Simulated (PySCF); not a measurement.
**Run report: C8H11 (charge +1), NMR shielding calculation**

The run: NMR shielding calculation of C8H11, charge +1, SMILES C#CC[C+]1CCCC1. Method and program: GIAO PBE0/pcSseg-1 NMR shielding, non-relativistic, gas phase (PySCF 2.14.0).

The geometry comes from this level: GFN2-xTB, MD frame at 425 fs, 300 K. It belongs to a series of runs on one base structure; here: MD frame at 425 fs, 300 K. Figures and captions count atoms from 1; the log counts them from 0 in places.

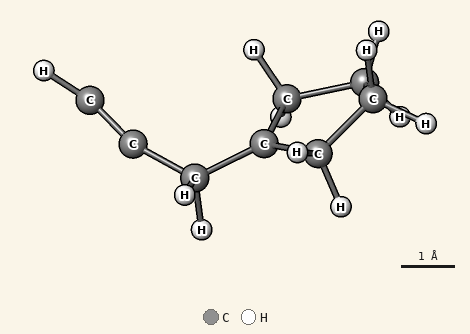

Fig. 1: The structure (ball-and-stick view, seen at an oblique angle).

### The input
```
{"job": {"kind": "nmr", "xc": "PBE0", "basis": "pcSseg-1", "pop": false}, "charge": 1, "multiplicity": 1}
C      3.582700    -0.154800     0.803800
C      2.771300    -1.059300     0.584500
C      1.604300    -1.806100     0.204700
C      0.266700    -1.142000     0.247900
C     -0.749500    -1.547800    -0.781900
C     -1.815900    -0.455700    -0.617600
C     -1.680000     0.132000     0.767100
C     -0.195000    -0.095500     1.146800
H      4.460300     0.411900     0.684600
H      1.812800    -2.319900    -0.737200
H      1.475600    -2.687200     0.867200
H     -0.339300    -1.721800    -1.813700
H     -1.178800    -2.525300    -0.462500
H     -2.826500    -0.968300    -0.702800
H     -1.696600     0.361500    -1.283300
H     -1.963300     1.132400     0.792400
H     -2.360100    -0.407500     1.458200
H     -0.088800    -0.240400     2.217100
H      0.426600     0.834800     0.984100
```

The first line tells a small driver script what to run in PySCF; the rest is the geometry in Å.

Run as:
```bash
OMP_NUM_THREADS=1 python <driver script> task.json out
```

### The program's output
```
coarse grid: 15512 points
cycle   1  E = -310.5293487303  dE =  1.306e+00  |g| = 5.123e-01  |ddm| = 3.963e+00
cycle   2  E = -309.9881422967  dE =  5.412e-01  |g| = 1.408e+00  |ddm| = 1.812e+00
cycle   3  E = -310.5881003430  dE = -6.000e-01  |g| = 2.138e-01  |ddm| = 1.469e+00
cycle   4  E = -310.6003366468  dE = -1.224e-02  |g| = 7.733e-02  |ddm| = 3.111e-01
cycle   5  E = -310.6015956043  dE = -1.259e-03  |g| = 3.215e-02  |ddm| = 8.121e-02
cycle   6  E = -310.6017635845  dE = -1.680e-04  |g| = 1.906e-02  |ddm| = 3.285e-02
cycle   7  E = -310.6018528928  dE = -8.931e-05  |g| = 3.633e-03  |ddm| = 1.498e-02
cycle   8  E = -310.6018564131  dE = -3.520e-06  |g| = 8.529e-04  |ddm| = 3.903e-03
final grid: 148760 points
cycle   9  E = -310.6516281849  dE = -4.637e-05  |g| = 7.381e-03  |ddm| = 3.663e-02
cycle  10  E = -310.6516252893  dE =  2.896e-06  |g| = 8.229e-03  |ddm| = 1.399e-02
cycle  11  E = -310.6516422715  dE = -1.698e-05  |g| = 1.387e-03  |ddm| = 7.838e-03
cycle  12  E = -310.6516426794  dE = -4.079e-07  |g| = 5.638e-04  |ddm| = 1.363e-03
cycle  13  E = -310.6516427549  dE = -7.555e-08  |g| = 1.623e-04  |ddm| = 4.935e-04
cycle  14  E = -310.6516427614  dE = -6.446e-09  |g| = 3.637e-05  |ddm| = 1.487e-04
cycle  15  E = -310.6516427617  dE = -3.034e-10  |g| = 1.070e-05  |ddm| = 3.791e-05
```

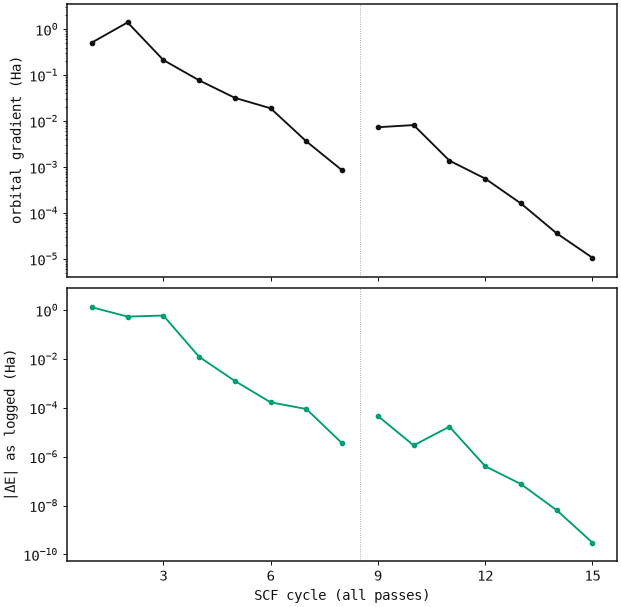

Fig. 2: Convergence of the self-consistent field: orbital gradient and size of the energy change against the SCF cycle. The dotted line marks the change from a coarse to the final integration grid. The first 8 cycles use a coarse grid, the final grid takes over at cycle 9, and the field converges after 15 cycles in all.

```
converged SCF energy = -310.6516427617

GIAO shielding tensors (ppm)
atom      isotropic    diamagn.    paramagn.     s11        s22        s33       span
  0 C       82.367     260.474    -178.107     -0.055     22.929    224.228    224.282
  1 C       99.516     266.220    -166.704    -16.674     21.987    293.235    309.909
  2 C      133.794     250.913    -117.119     94.236    149.469    157.676     63.440
  3 C     -189.794     264.748    -454.542   -352.433   -330.345    113.396    465.828
  4 C      112.525     253.967    -141.442     81.676    107.379    148.518     66.842
  5 C      157.034     248.237     -91.203    114.575    171.139    185.388     70.814
  6 C      157.583     250.375     -92.792    125.738    167.713    179.300     53.562
  7 C      123.447     252.516    -129.068     89.709    132.917    147.716     58.007
  8 H       27.995      30.508      -2.513     23.058     24.109     36.817     13.759
  9 H       25.900      27.332      -1.433     21.127     26.355     30.216      9.089
 10 H       27.474      23.459       4.014     23.040     27.015     32.365      9.325
 11 H       26.173      29.531      -3.358     22.470     26.277     29.773      7.303
 12 H       26.921      28.761      -1.840     22.252     26.982     31.529      9.277
 13 H       27.424      27.667      -0.243     22.384     25.743     34.146     11.762
 14 H       29.427      31.303      -1.876     24.002     28.490     35.789     11.786
 15 H       29.825      31.833      -2.008     25.231     28.048     36.196     10.965
 16 H       28.561      29.798      -1.237     23.411     27.246     35.025     11.613
 17 H       26.853      29.721      -2.868     21.616     27.435     31.506      9.890
 18 H       26.110      31.030      -4.920     20.384     26.600     31.345     10.961
```

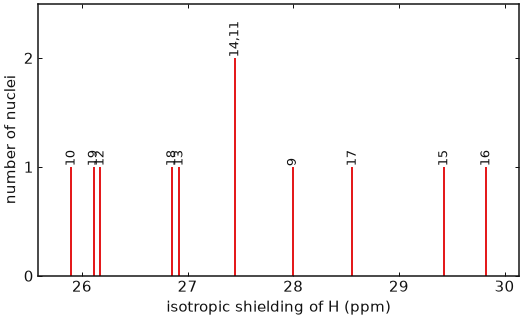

Fig. 3: Isotropic shieldings of the hydrogen nuclei in this fixed geometry, labelled by atom number; shielding grows to the right, so chemical shift grows to the left. The least shielded is H10 (25.9 ppm), the most shielded H16 (29.8 ppm).

### Key numbers

| quantity | value |
| --- | --- |
| outcome | converged |
| total energy | −310.651643 hartree |
| HOMO | −12.03 eV |
| LUMO | −8.64 eV |
| isotropic shielding, C | −189.8 to 157.6 ppm |
| isotropic shielding, H | 25.9 to 29.8 ppm |
| hardware | 1 CPU thread, shared host |
| wall time | 59 s |
| peak memory | 0.86 GiB |

Hardware used: one thread of AMD EPYC. The machine was shared with other jobs.
